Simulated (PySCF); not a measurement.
# HS (SMILES [SH]): UCCSD(T)/def2-TZVPPD

What is the energy change on altering one bond length of HS at UCCSD(T)/def2-TZVPPD? 

Program for the calculation: PySCF 2.14.0.

10 further runs of the same task are left out: 10 set aside as unsound or not needed.

## Step 1: The system as given

HS has 2 atoms, charge 0, and is taken as a doublet. SMILES: `[SH]`. The coordinates come from a PBE0-D4/def2-TZVP relaxation.

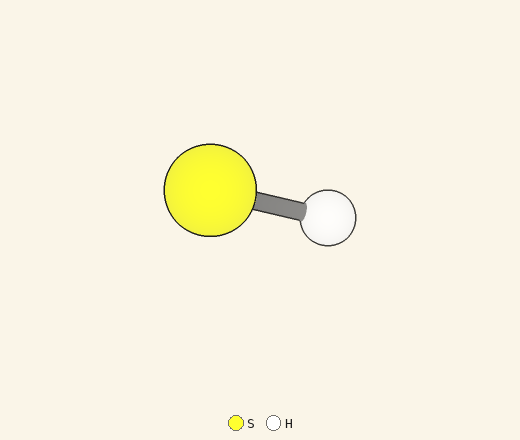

The structure, seen from a chosen angle (sulfur yellow, hydrogen white).

## Step 2: A single-point energy at UCCSD(T)/def2-TZVPPD

run.py reads:

```python
# [SH]
from pyscf import gto, scf, cc

molecule = gto.Mole()
molecule.atom = '''
S        0.574560      -0.187810       0.295460
H       -0.574560       0.187810      -0.295460
'''
molecule.max_memory = 1860
molecule.charge = 0
molecule.spin = 1
molecule.verbose = 4
molecule.basis = 'def2-tzvppd'
molecule.build()

calc0 = scf.UHF(molecule)
calc0.conv_tol = 1e-10
calc0.kernel()
if not calc0.converged:
    calc0 = calc0.newton().run(calc0.mo_coeff, calc0.mo_occ)

mycc = cc.CCSD(calc0, frozen=5)
mycc.kernel()
e_t = mycc.ccsd_t()
e_final = mycc.e_tot + e_t
print('E(%s) = %.9f' % ('CCSD(T)', e_final))
```

On the command line:

```bash
$ OMP_NUM_THREADS=1 python run.py
```

The program printed:

```text
PySCF version 2.14.0

[INPUT] num. atoms = 2
[INPUT] num. electrons = 17
[INPUT] charge = 0
[INPUT] spin (= nelec alpha-beta = 2S) = 1
[INPUT] symmetry False subgroup None
[INPUT] Mole.unit = angstrom
[INPUT] Symbol           X                Y                Z      unit          X                Y                Z       unit  Magmom
[INPUT]  1 S      0.574560000000  -0.187810000000   0.295460000000 AA    1.085761042130  -0.354909463455   0.558338480764 Bohr   0.0
[INPUT]  2 H     -0.574560000000   0.187810000000  -0.295460000000 AA   -1.085761042130   0.354909463455  -0.558338480764 Bohr   0.0

nuclear repulsion = 6.29203944193522
number of shells = 24
number of NR pGTOs = 91
number of NR cGTOs = 68
basis = def2-tzvppd
ecp = {}

[... 19 lines left out ...]
WARN: beta  nocc = 8  HOMO -0.298844244801774 >= LUMO -0.298844244801743
[... 50 lines left out ...]
converged SCF energy = -398.099496868224  <S^2> = 0.7642042  2S+1 = 2.0141541
[... 12 lines left out ...]
Init t2, MP2 energy = -0.15251032036249
[... 12 lines left out ...]
UCCSD converged
[... 2 lines left out ...]
E(CCSD(T)) = -398.283539880
```

Wall time 10 s (1 thread of Arm Neoverse V1, shared host); peak memory 0.81 GiB.

## Step 3: The distorted shape, same level

job.py reads:

```python
from pyscf import gto, scf, cc

molecule = gto.M(
    atom='''
S      2.823049    -0.922787     1.451716
H     -1.085761     0.354909    -0.558338
''',
    spin=1,
    max_memory=1860,
    verbose=3,
    unit='bohr',
    basis='def2-tzvppd',
)

myscf = scf.UHF(molecule)
myscf.conv_tol = 1e-10
myscf.kernel()
if not myscf.converged:
    myscf = myscf.newton().run(myscf.mo_coeff, myscf.mo_occ)

mycc = cc.CCSD(myscf, frozen=5)
mycc.kernel()
e_t = mycc.ccsd_t()
e_final = mycc.e_tot + e_t
print('E = %.10f Eh' % e_final)
```

On the command line:

```bash
$ OMP_NUM_THREADS=1 python job.py
```

The program printed:

```text
converged SCF energy = -397.940312363509  <S^2> = 0.76514149  2S+1 = 2.0150846
E(UCCSD) = -398.1552511759866  E_corr = -0.2149388124779709
UCCSD(T) correction = -0.0133694034532614
E = -398.1686205794 Eh
```

Run time: 12 s. Hardware: 1 thread of Arm Neoverse V1, shared host; peak memory 0.81 GiB.

## Step 4: Summary of results

At UCCSD(T)/def2-TZVPPD, 5 core orbitals frozen:

```
                                                                   quantity          value
                                                  first shape: total energy  -398.28354 Eh
                          first shape: dipole moment (Hartree–Fock density)         0.84 D
    first shape: HOMO energy (Hartree–Fock orbitals) (highest over α and β)      -10.35 eV
     first shape: LUMO energy (Hartree–Fock orbitals) (lowest over α and β)       -0.09 eV
                   first shape: correlation energy (5 core orbitals frozen)     -184.0 mEh
                                                first shape: (T) correction      -6.48 mEh
                             first shape: ⟨S²⟩ of the reference determinant          0.764
                                                 first shape: T1 diagnostic          0.011
                                              distorted shape: total energy  -398.16862 Eh
                      distorted shape: dipole moment (Hartree–Fock density)         0.47 D
distorted shape: HOMO energy (Hartree–Fock orbitals) (highest over α and β)      -10.65 eV
 distorted shape: LUMO energy (Hartree–Fock orbitals) (lowest over α and β)       -1.59 eV
               distorted shape: correlation energy (5 core orbitals frozen)     -228.3 mEh
                                            distorted shape: (T) correction     -13.37 mEh
                         distorted shape: ⟨S²⟩ of the reference determinant          0.765
                                             distorted shape: T1 diagnostic          0.067
          energy change with the S1–H2 bond stretched from 1.346 to 2.422 Å       3.127 eV
```

What this shows: With the S1–H2 bond stretched from 1.346 to 2.422 Å the energy rises by 3.13 eV (302 kJ/mol). The first shape isn't relaxed at this level, so the change isn't measured from a minimum. The triples (first shape) make up 3.5 % of the correlation energy. The T1 diagnostic (distorted shape) of 0.067 is above the customary mark for such species, so a single reference may not serve. The triples (distorted shape) make up 5.9 % of the correlation energy.
